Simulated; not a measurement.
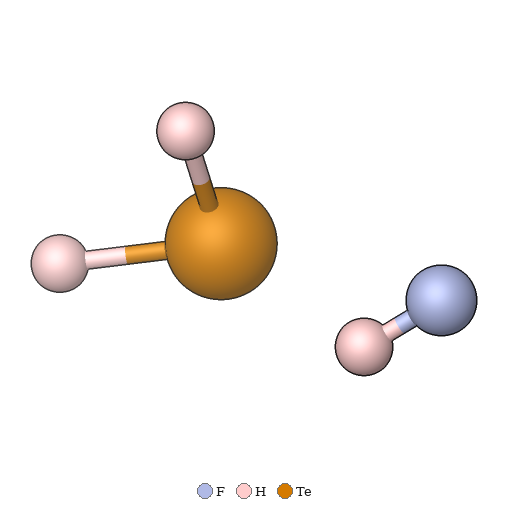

Computed geometry: PBE-D4/def2-SVP optimisation. No frequency run is at hand to confirm it as a minimum. Properties computed with RKS PBE-D4/def2-SVP, core potentials on Te.

Q: Estimate the dipole moment.

A: 1.92 D.

Cost: the run behind this (5 atoms in its input) took 11 s (wall time) on 2 threads of Intel Xeon Platinum 8488C. The host was shared, and the program was a development build.
